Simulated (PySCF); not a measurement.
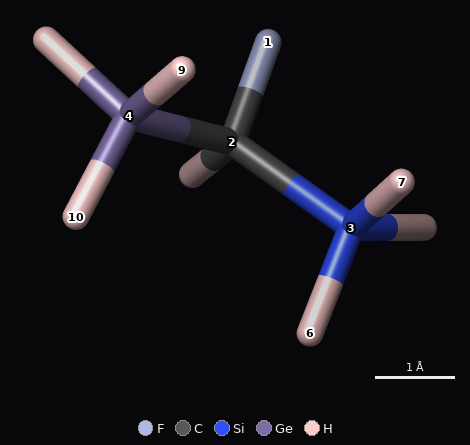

Figure 1. The structure (stick view, seen at a tilt; atoms are numbered from 1 in the order of the input). Sticks mark near contacts.

# NMR shielding calculation, with input and output: CH$_{7}$FGeSi

System: CH$_{7}$FGeSi.
Method: GIAO PBE0/Sadlej pVTZ NMR shielding, non-relativistic, gas phase (PySCF 2.14.0).

The geometry comes from this level: GFN2-xTB. It belongs to a series of runs on one base structure; here: PBE0/Sadlej pVTZ. Figures and captions count atoms from 1; the log counts them from 0 in places.

### The input
```
{"job": {"kind": "nmr", "xc": "PBE0", "basis": "Sadlej pVTZ", "pop": true}, "charge": 0, "multiplicity": 1}
F      0.044116    -1.805453     0.607459
C      0.031607    -0.706461    -0.263097
Si    -1.675541     0.152854    -0.145158
Ge     1.596385     0.394487     0.248275
H      0.179215    -1.129778    -1.261522
H     -1.674827     1.205307    -1.163600
H     -1.822799     0.710614     1.198828
H     -2.698828    -0.857189    -0.409792
H      1.413669     0.946717     1.623427
H      1.776042     1.533204    -0.704477
H      2.836385    -0.441632     0.243694
```

The first line tells a small driver script what to run in PySCF; the rest is the geometry in Å.

Run on 1 CPU thread, shared host.

Launched with:
```bash
OMP_NUM_THREADS=1 python <driver script> task.json out
```

### What the program printed
```
coarse grid: 41616 points
cycle   1  E = -2508.0300585034  dE = -1.863e+00  |g| = 9.872e-01  |ddm| = 1.492e+03
cycle   2  E = -2507.9738214326  dE =  5.624e-02  |g| = 1.167e+00  |ddm| = 2.877e+00
cycle   3  E = -2508.0829083546  dE = -1.091e-01  |g| = 1.492e-01  |ddm| = 1.535e+00
cycle   4  E = -2508.0855363141  dE = -2.628e-03  |g| = 9.054e-02  |ddm| = 2.084e-01
cycle   5  E = -2508.0866593113  dE = -1.123e-03  |g| = 6.340e-03  |ddm| = 9.651e-02
cycle   6  E = -2508.0866651973  dE = -5.886e-06  |g| = 1.908e-03  |ddm| = 1.413e-02
final grid: 85384 points
cycle   7  E = -2508.0866760022  dE =  6.593e-07  |g| = 2.526e-03  |ddm| = 1.522e-02
cycle   8  E = -2508.0866744838  dE =  1.518e-06  |g| = 3.497e-03  |ddm| = 1.206e-02
cycle   9  E = -2508.0866776893  dE = -3.205e-06  |g| = 2.010e-04  |ddm| = 6.817e-03
cycle  10  E = -2508.0866776947  dE = -5.440e-09  |g| = 3.457e-05  |ddm| = 2.782e-04
cycle  11  E = -2508.0866776949  dE = -1.851e-10  |g| = 4.901e-06  |ddm| = 5.155e-05
```

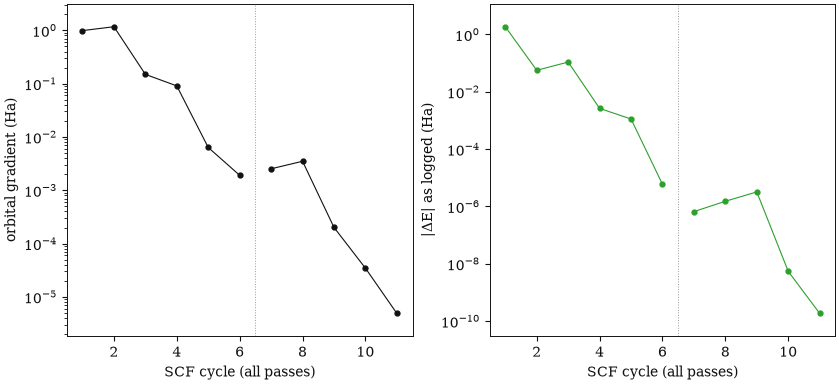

Figure 2. Convergence of the self-consistent field: orbital gradient and size of the energy change against the SCF cycle. The dotted line marks the change from a coarse to the final integration grid. The first 6 cycles use a coarse grid, the final grid takes over at cycle 7, and the field converges after 11 cycles in all.

```
converged SCF energy = -2508.0866776949

GIAO shielding tensors (ppm)
atom      isotropic    diamagn.    paramagn.     s11        s22        s33       span
  0 F      458.782     462.095      -3.313    406.543    458.005    511.799    105.256
  1 C      113.097     181.241     -68.143     48.418     81.389    209.485    161.067
  2 Si     426.772     906.871    -480.098    388.550    424.805    466.963     78.413
  3 Ge    1597.360    2777.178   -1179.819   1498.820   1585.069   1708.190    209.370
  4 H       26.015      35.314      -9.299     23.611     25.986     28.449      4.838
  5 H       27.853      39.441     -11.588     24.520     26.213     32.825      8.305
  6 H       27.726      40.448     -12.722     24.161     27.125     31.892      7.731
  7 H       27.523      36.031      -8.507     24.047     25.517     33.006      8.959
  8 H       28.027      32.925      -4.898     21.538     23.594     38.947     17.409
  9 H       28.075      31.439      -3.364     21.551     22.952     39.723     18.172
 10 H       27.783      29.529      -1.746     21.250     22.604     39.497     18.247
```

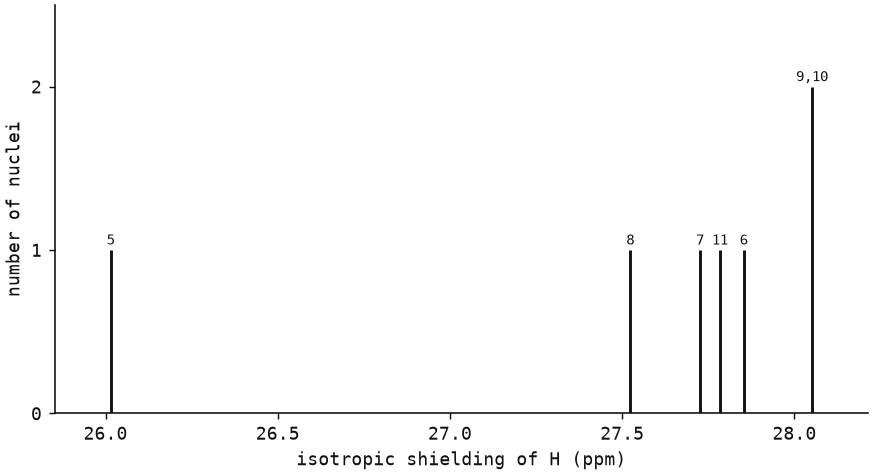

Figure 3. Isotropic shieldings of the hydrogen nuclei in this fixed geometry, labelled by atom number; shielding grows to the right, so chemical shift grows to the left. The least shielded is H5 (26.0 ppm), the most shielded H10 (28.1 ppm).

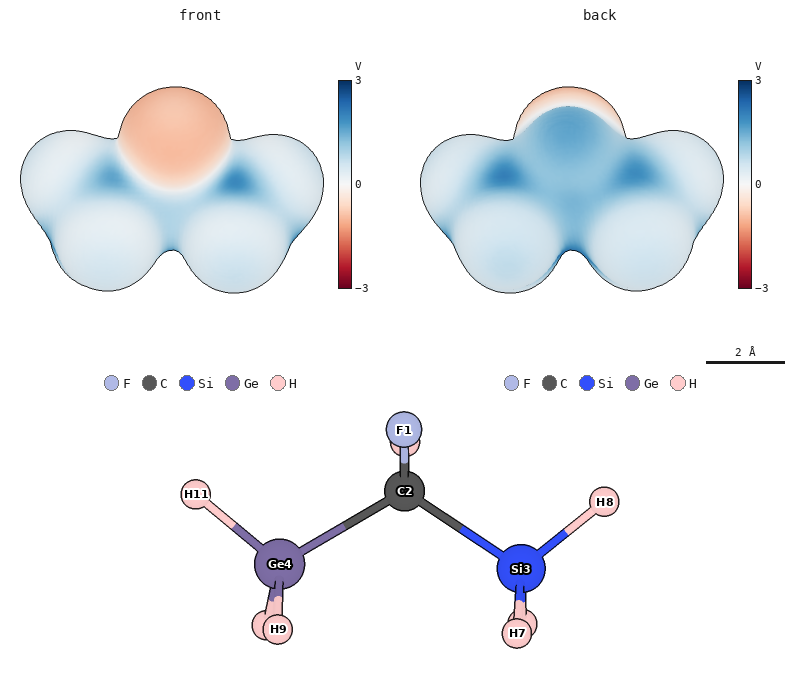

Figure 4. The electrostatic potential painted on the density surface at 0.004 e/bohr³, seen face on and from behind; red is negative and blue positive. The bare structure is drawn below in the same view. Its dipole moment is 1.45 D.

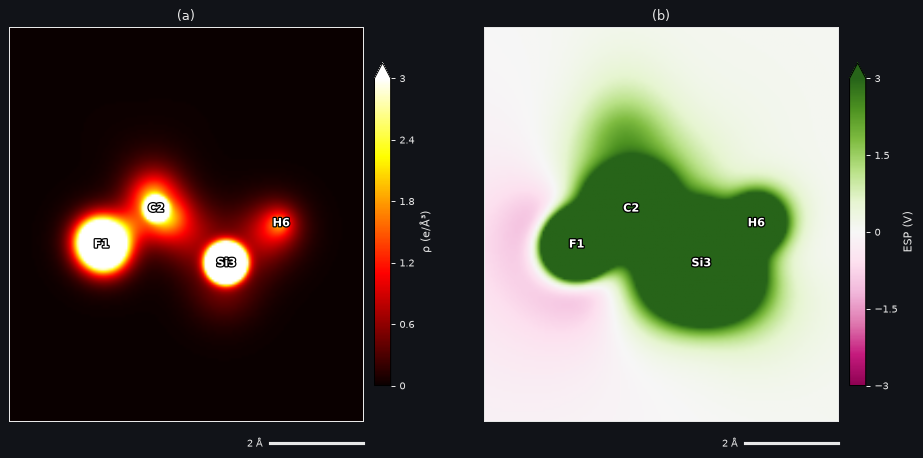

Figure 5. (a) total electron density; (b) molecular electrostatic potential on the plane of atoms F1, C2 and Si3. Atoms in the plane: F, C, Si and H. C–F (1.40 Å): ρ at the midpoint is about 1.9 e/Å³, with its minimum of 1.5 e/Å³ about 0.5 Å from C. C–Si (1.91 Å): ρ is about 0.89 e/Å³ halfway. Si–H (1.46 Å): ρ is about 0.78 e/Å³ halfway.

### Summary

```csv
quantity,value
outcome,converged
total energy,−2508.086678 hartree
HOMO,−8.14 eV
LUMO,−0.20 eV
dipole moment,1.45 D
"isotropic shielding, F",458.8 ppm
"isotropic shielding, C",113.1 ppm
"isotropic shielding, Si",426.8 ppm
"isotropic shielding, Ge",1597.4 ppm
"isotropic shielding, H",26.0 to 28.1 ppm
wall time,47 s
peak memory,0.76 GiB
```

### Remarks

Settings chosen away from the usual ones: PBE0/Sadlej pVTZ. Spin–orbit coupling is left out, which matters for the heavy atoms.

Hardware: one thread of Intel Xeon Platinum 8259CL. The machine was shared with other jobs.
